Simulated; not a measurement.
# C4H6O (SMILES O=C1CCC1): HF/3-21G

Aim: the electronic atomisation energy of C4H6O at HF/3-21G, from 4 runs. 

Program for the calculation: unnamed code.

53 further runs of the same task are left out: 53 set aside as unsound or not needed. Runs told in other sessions of the task aren't counted.

## 1. The molecule

C4H6O has 11 atoms, charge 0, and is taken as a singlet. SMILES: `O=C1CCC1`. Geometry: relaxed at PBE0-D4/def2-TZVP.

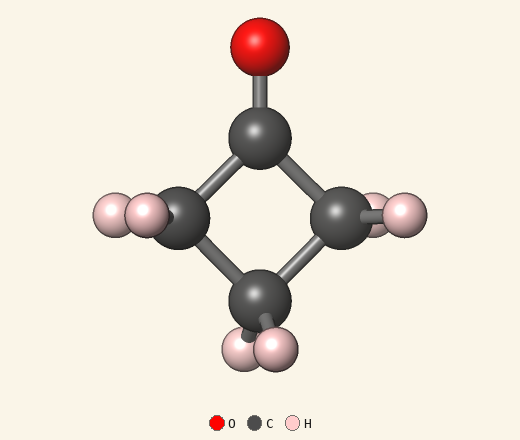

Viewed from a chosen angle; oxygen red, carbon dark grey, hydrogen pink.

## 2. The energy at HF/3-21G

in.yaml reads:

```yaml
crystal:
  periodic: [false, false, false]
  atoms:
    - symbol: O
      position_ang: [-1.126370, 1.741670, -1.093030]
    - symbol: C
      position_ang: [-0.553260, 0.855870, -0.537160]
    - symbol: C
      position_ang: [0.070030, 0.708410, 0.847190]
    - symbol: C
      position_ang: [0.474970, -0.735180, 0.461440]
    - symbol: C
      position_ang: [-0.163630, -0.563250, -0.938330]
    - symbol: H
      position_ang: [-0.651360, 0.806310, 1.661710]
    - symbol: H
      position_ang: [0.889750, 1.406740, 1.031170]
    - symbol: H
      position_ang: [1.550220, -0.907740, 0.443640]
    - symbol: H
      position_ang: [0.009740, -1.507550, 1.072400]
    - symbol: H
      position_ang: [0.520610, -0.601920, -1.789070]
    - symbol: H
      position_ang: [-1.020700, -1.203350, -1.159980]
basis:
  gaussian:
    orbitals: 3-21G.json
output: {orbitals: {seedname: orbitals}}
hamiltonian:
  xc: hf
accuracy: high
```

The basis set 3-21G is read from a file made from the Basis Set Exchange's data (not shown).

On the command line:

```sh
$ dft run in.yaml --threads 1 --pin off --max-ram 3480MiB --events-out events.jsonl --progress --plain --runs-dir runs
```

Log:

```text
Warning: RAYON_NUM_THREADS=1 ignored (pool sized by the plan → 1); use --threads N
Functional definition: HF
  name "HF"
  exchange = exact_x
  correlation = 0
1393 factors; integrals over basis functions are off by at most 3.4e-9 eV
mean field evaluation 1: about -6214.6894 eV, gradient 3.5e1 eV
mean field evaluation 2: about -6215.1038 eV, gradient 3.5e1 eV
mean field evaluation 4: about -6218.0047 eV, gradient 3.6e0 eV
mean field evaluation 8: about -6218.0789 eV, gradient 1.4e-1 eV
mean field evaluation 16: about -6218.0790 eV, gradient 1.9e-8 eV
mean field -6218.07901208 eV, -228.5101889286 hartree, gradient 1.9e-8 eV, S^2 0.000000; 0 other end points of the search recorded, 0 dependent functions left out
reference -6218.07901208 eV, -228.5101889286 hartree; 19, 19 occupied and 38, 38 virtual orbitals, 1393 factors
Total energy: -6218.07901208 eV, -228.5101889286 hartree
```

It took 1.4 s on 1 thread of Arm Neoverse V1, shared host; peak memory 0.12 GiB.

## 3. The C atom

run.yaml reads:

```yaml
crystal:
  periodic: [false, false, false]
  atoms:
    - {symbol: C, position_ang: [0.000000, 0.000000, 0.000000]}
basis:
  gaussian:
    orbitals: 3-21G.json
total_charge: 0
magnetization:
  spin_polarized: true
  initial_magnetization: 2
hamiltonian:
  xc: hf
accuracy: high
```

The basis set 3-21G is read from a file made from the Basis Set Exchange's data (not shown).

On the command line:

```sh
$ dft run run.yaml --threads 1 --pin off --max-ram 3480MiB --events-out events.jsonl --progress --plain --runs-dir runs
```

Log:

```text
Warning: RAYON_NUM_THREADS=1 ignored (pool sized by the plan → 1); use --threads N
Functional definition: HF
  name "HF"
  exchange = exact_x
  correlation = 0
42 factors; integrals over basis functions are off by at most 9.6e-9 eV
mean field evaluation 1: about -1019.7341 eV, gradient 4.9e0 eV
mean field evaluation 2: about -1019.7347 eV, gradient 4.9e0 eV
mean field evaluation 4: about -1019.9117 eV, gradient 1.9e-1 eV
mean field evaluation 8: about -1019.9119 eV, gradient 6.4e-5 eV
mean field evaluation 16: about -1019.9118 eV, gradient 6.1e-2 eV
mean field evaluation 32: about -1019.9119 eV, gradient 2.8e-8 eV
mean field -1019.91186813 eV, -37.4810698326 hartree, gradient 2.8e-8 eV, S^2 2.000971; 2 other end points of the search recorded, 0 dependent functions left out
reference -1019.91186813 eV, -37.4810698326 hartree; 4, 2 occupied and 5, 7 virtual orbitals, 42 factors
Total energy: -1019.91186813 eV, -37.4810698326 hartree
```

It took 0.22 s on 1 thread of Arm Neoverse V1, shared host.

## 4. The H atom at the same level

molecule.yaml reads:

```yaml
crystal:
  periodic: [false, false, false]
  atoms:
    - {symbol: H, position_ang: [0.000000, 0.000000, 0.000000]}
basis:
  gaussian:
    orbitals: 3-21G.json
magnetization:
  spin_polarized: true
  initial_magnetization: 1
hamiltonian:
  xc: hf
accuracy: high
```

The basis set 3-21G is read from a file made from the Basis Set Exchange's data (not shown).

On the command line:

```sh
$ dft run molecule.yaml --threads 1 --pin off --max-ram 3480MiB --events-out events.jsonl --progress --plain --runs-dir runs
```

Log:

```text
Warning: RAYON_NUM_THREADS=1 ignored (pool sized by the plan → 1); use --threads N
Functional definition: HF
  name "HF"
  exchange = exact_x
  correlation = 0
3 factors; integrals over basis functions are off by at most 1.3e-8 eV
mean field evaluation 1: about -13.4868 eV, gradient 1.3e0 eV
mean field evaluation 2: about -13.4868 eV, gradient 1.3e0 eV
mean field evaluation 4: about -13.5023 eV, gradient 2.1e-5 eV
mean field evaluation 8: about -13.5023 eV, gradient 1.0e-12 eV
mean field -13.50225274 eV, -0.4961986360 hartree, gradient 4.5e-8 eV, S^2 0.750000; 0 other end points of the search recorded, 0 dependent functions left out
reference -13.50225274 eV, -0.4961986360 hartree; 1, 0 occupied and 1, 2 virtual orbitals, 3 factors
Total energy: -13.50225274 eV, -0.4961986360 hartree
```

It took 0.12 s on 1 thread of Arm Neoverse V1, shared host.

## 5. The O atom

input.yaml reads:

```yaml
crystal:
  periodic: [false, false, false]
  atoms:
    - {symbol: O, position_ang: [0.000000, 0.000000, 0.000000]}
basis:
  gaussian:
    orbitals: 3-21G.json
magnetization:
  spin_polarized: true
  initial_magnetization: 2
hamiltonian:
  xc: hf
accuracy: high
```

The basis set 3-21G is read from a file made from the Basis Set Exchange's data (not shown).

Run the same way, it converges to -74.39366 Eh (log not shown).

## 6. Results

Level: HF/3-21G.

```
                     quantity          value
       molecule: total energy  -228.51019 Eh
        molecule: HOMO energy      -10.59 eV
        molecule: LUMO energy        4.09 eV
      molecule: HOMO–LUMO gap       14.68 eV
         C atom: total energy   -37.48107 Eh
                 C atom: ⟨S²⟩          2.001
         H atom: total energy    -0.49620 Eh
                 H atom: ⟨S²⟩          0.750
         O atom: total energy   -74.39366 Eh
                 O atom: ⟨S²⟩          2.001
electronic atomisation energy      33.063 eV
```

In words: Taking the molecule apart into free atoms costs 33.06 eV (762 kcal/mol), before zero-point energy and without spin-orbit coupling. Hartree–Fock lacks the correlation of the bonding pairs, which as a rule makes this value much too low; in minimal bases other errors can mask that. The basis has no polarisation functions, which makes bonds too weak.
